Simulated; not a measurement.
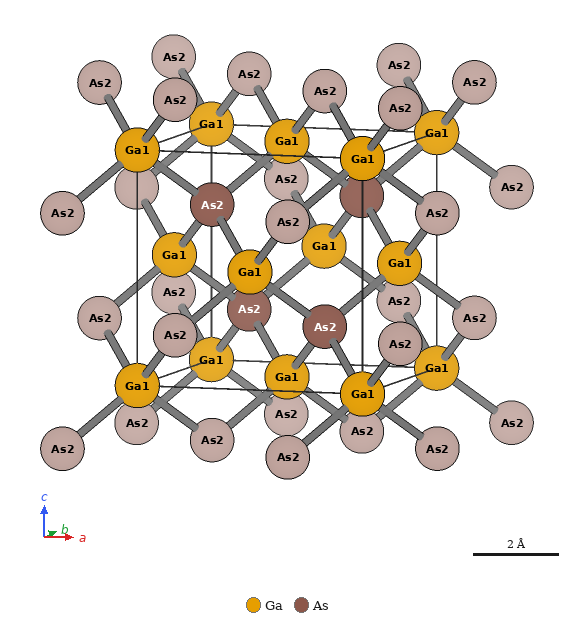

*The structure as given in the input (ball-and-stick view of the cell 4 times as large as that of the calculation, set on its symmetry axes, seen slightly off an axis; neighbours outside the cell are drawn fainter; atoms are numbered from 1 in the order of the input). An atom can appear more than once, as a periodic image.*

Single-point calculation of GaAs

The run: single-point calculation of GaAs (F-43m, 2 atoms in the cell). Method and program: DFT PBEsol, scalar-relativistic, plane waves, PAW, no spin polarisation.

Figures and captions count atoms from 1; the log counts them from 0 in places.

Output
```
Engine: dft, aarch64-unknown-linux-gnu
Pseudopotentials: kind: paw
Pseudopotential: Ga, paw, valence charge 13, recommended cutoff 420 eV (normal), Ga.paw
Pseudopotential: As, paw, valence charge 15, recommended cutoff 420 eV (normal), As.paw
Functional definition: PBEsol
  exchange = pbesol_x
  correlation = pbesol_c
Crystal: 2 atoms, lattice volume = 44.544 Å³
Basis set: ecut = 420 eV, 893 PW (Γ), exchange–correlation on 54×54×54 points (8 copies of the dense FFT grid, shifted against one another)
Bands: 18, of which v1, the nominal top of the filled ones, is band 14 counted from 1 (13 counted from 0)
Symmetry: 24 space group operations
Space group: F-43m (ITA 216), of the structure as read, at distance tolerance 3.5e-5 Å
k-points: 16 of 216 (time reversal used)
Non-local potential: Ga, projectors of the file, l = 0: 2, l = 1: 2, l = 2: 3, l = 3: 1
Non-local potential: As, projectors of the file, l = 0: 2, l = 1: 2, l = 2: 3, l = 3: 1
PAW form: soft (Blöchl's): semilocal exchange-correlation on the pseudo side does not see the compensation charge
PAW frozen core: Ga, regenerated for the run's functional, and the local potential with it (the file was generated under x = pbe(κ = 0.804, μ = 0.2195149727645171), c = pbe(β = 0.06672455060314922))
PAW frozen core: As, regenerated for the run's functional, and the local potential with it (the file was generated under x = pbe(κ = 0.804, μ = 0.2195149727645171), c = pbe(β = 0.06672455060314922))
PAW one-centre angular grid: Ga, 590 points (default); XC on 64 Gauss nodes
PAW one-centre angular grid: As, 590 points (default); XC on 64 Gauss nodes
Initial density: superposition of atomic densities (neutral atoms: chi_scale 0, normalization atom), corrected by the library's trained network
Initial wavefunctions: pseudopotential atomic-orbital guess
Functional: x = pbesol(κ = 0.804, μ = 0.12345679012345678), c = pbesol(β = 0.046)
SCF iter   1: F=—  HF=-8556.833487 eV  |F-HF|=—  |Δ(HF+E_count)|=         —  Δρ=2.77e-3  dr2=5.60e-3  ethr=1.77e-3  ⟨swp⟩=6.0  Hψ=1376  notcnv=0
preconditioner: auto → none  [insulator: Δε(μ)=0.535 eV  Ē_g=15.467 eV  σ=0.050 eV  W_gap=1.00  n_scr=14 (ndim 8)  ℏωp=23.6 eV  f_vac=0.081  D(μ)=0.00/eV (n_scr^D=0)  ε∞_Penn≈3.3]
SCF iter   2: F=—  HF=-8556.830767 eV  |F-HF|=—  |Δ(HF+E_count)|=   2.72e-3  Δρ=9.95e-4  dr2=4.26e-4  ethr=2.00e-5  ⟨swp⟩=2.8  Hψ=655  notcnv=0
SCF iter   3: F=—  HF=-8556.830795 eV  |F-HF|=—  |Δ(HF+E_count)|=   2.79e-5  Δρ=3.77e-4  dr2=6.38e-5  ethr=1.52e-6  ⟨swp⟩=2.0  Hψ=432  notcnv=0
SCF iter   4: F=—  HF=-8556.830791 eV  |F-HF|=—  |Δ(HF+E_count)|=   3.78e-6  Δρ=1.84e-4  dr2=9.65e-6  ethr=2.28e-7  ⟨swp⟩=2.0  Hψ=432  notcnv=0
SCF iter   5: F=—  HF=-8556.830796 eV  |F-HF|=—  |Δ(HF+E_count)|=   4.96e-6  Δρ=3.39e-5  dr2=2.76e-7  ethr=3.45e-8  ⟨swp⟩=2.0  Hψ=432  notcnv=0
SCF iter   6: F=-8556.830796 eV  HF=-8556.830796 eV  |F-HF|=9.24e-10  |Δ(HF+E_count)|=   3.05e-7  Δρ=2.16e-6  dr2=1.55e-9  ethr=3.57e-10  ⟨swp⟩=5.0  Hψ=1181  notcnv=0
SCF 1 converged in 6 iterations: F = -8556.830796 eV  dr2 = 1.55e-9
  greatest PAW one-centre occupation: 0.999 electrons in one spin orbital (limit 2), on the As atom at site 1 (counted from 0), in its partial waves of l = 2
SCF converged after 6 iterations
Free energy (F): -8556.830796 eV
Harris-Foulkes:  -8556.830796 eV  (|F-HF|=9.24e-10)
Internal energy: -8556.830796 eV  (E = F + TS)
E sigma→0 (E₀):  -8556.830796 eV
Fermi energy:    8.527523 eV
--- Per-component energies (eV) ---
  E_band       = -311.358863
  E_kinetic    = 219.893908
  E_local      = -3898.529437  (includes V_loc(G=0)·N_el)
  E_nonlocal   = -242.202982
  E_hartree    = 1963.947788
  E_xc         = -147.449467
  E_vxc        = -137.713414  (∫ρ·V_xc dr)
  E_paw        = -3742.828500  (= ΣΔE_a)
  E_vpaw       = -180.704612  (= ΣTr[D̂ρ^β])
  E_aug_tail   = -0.000079  (compensation charges beyond the density's cutoff)
  E_ewald      = -2711.491434
  E_core_change = 1.829407  (= ΣΔE_core)
  E_smearing   = -0.000000  (= −TS)
  E_closure    = -0.000000  (closes the sum)
  Σ components = -8556.830796   (vs F -8556.830796, Δ=0.00e0)
--- Forces (eV/Å), atoms counted from 1 ---
  atom   1  Ga     0.00000000    -0.00000000    -0.00000000
  atom   2  As    -0.00000000    -0.00000000     0.00000000
  max |Σ_I F_I| component: 2.54e-16 eV/Å
--- Stress (GPa, compression-positive) ---
        1.203390      -0.000000      -0.000000
        0.000000       1.203390       0.000000
       -0.000000       0.000000       1.203390
  P = ⅓ Tr σ = 1.2034 GPa (12.034 kbar)
--- Band table (eV; the first three rows and the last of 16) ---
  k-point 0: bands = ["-26.9224", "-26.9224", "-26.9224", "-26.9119", "-26.9119", "-6.5690", "-6.5690", "-6.5690", "-6.4864", "-6.4864", "-4.6033", "8.2529", "8.2529", "8.2529", "8.7972", "11.9498", "11.9498", "11.9498"]
  k-point 1: bands = ["-26.9223", "-26.9222", "-26.9222", "-26.9119", "-26.9119", "-6.5937", "-6.5627", "-6.5627", "-6.4866", "-6.4866", "-4.2746", "5.5081", "7.8611", "7.8611", "9.8827", "12.5081", "12.5081", "12.9117"]
  k-point 2: bands = ["-26.9222", "-26.9217", "-26.9217", "-26.9117", "-26.9117", "-6.6364", "-6.5523", "-6.5523", "-6.4848", "-6.4848", "-3.4246", "2.7920", "7.3033", "7.3033", "9.4371", "12.9167", "12.9167", "15.4614"]
  k-point 15: bands = ["-26.9226", "-26.9212", "-26.9205", "-26.9122", "-26.9111", "-6.6782", "-6.5306", "-6.5218", "-6.5021", "-6.4794", "-1.9798", "1.4854", "4.8128", "4.9543", "11.4333", "11.6713", "15.3541", "15.6517"]
```

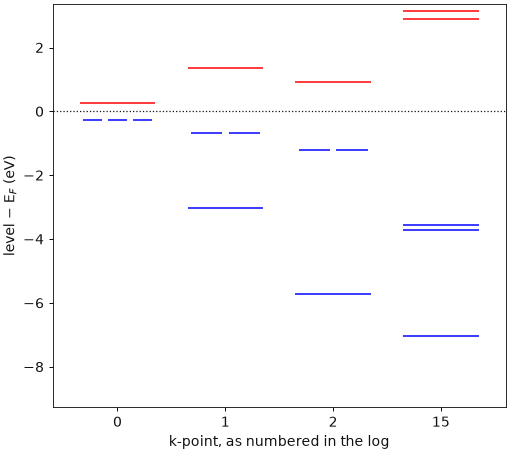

*Kohn–Sham levels near the Fermi level (dotted) at the few k-points that the log prints; levels within 0.02 eV of each other stand side by side.*

Among these points the highest filled and lowest empty levels are 0.54 eV apart, which is the gap on the mesh.

The run was set up as follows.

Input file
```yaml
crystal:
  lattice:
    - [0.0, 2.8135433318, 2.8135433318]
    - [2.8135433318, 0.0, 2.8135433318]
    - [2.8135433318, 2.8135433318, 0.0]
  atoms:
    - { symbol: Ga, position: [0.0, 0.0, 0.0] }
    - { symbol: As, position: [0.25, 0.25, 0.25] }
basis:
  ecutwfc: 420
kpoints:
  mp_grid: { grid: [6, 6, 6] }
hamiltonian:
  xc: pbesol
scf:
  occupations: { method: gaussian, width: 0.05 }
output:
  forces: true
  stress: true
  eigenvalues: true
```

Launched with:
```bash
dft run input.yaml --threads 1 --pin off --max-ram 1228MiB --backend cpu --events-out ev --progress --plain --runs-dir out
```

Results in brief

| quantity | value |
| --- | --- |
| outcome | converged |
| space group (tolerance 0.01 Å) | F-43m (216) |
| electrons treated | 28 |
| free energy | −8556.8308 eV |
| Fermi energy | 8.528 eV |
| gap on the k-point mesh | 0.54 eV |
| pressure | 1.20 GPa |
| largest force (length of the vector) | under 0.001 eV/Å |
| hardware | 1 thread of Arm Neoverse V2, 128 GiB of memory available, shared host |
| wall time | 1.6 s |
| peak memory | 0.29 GiB |
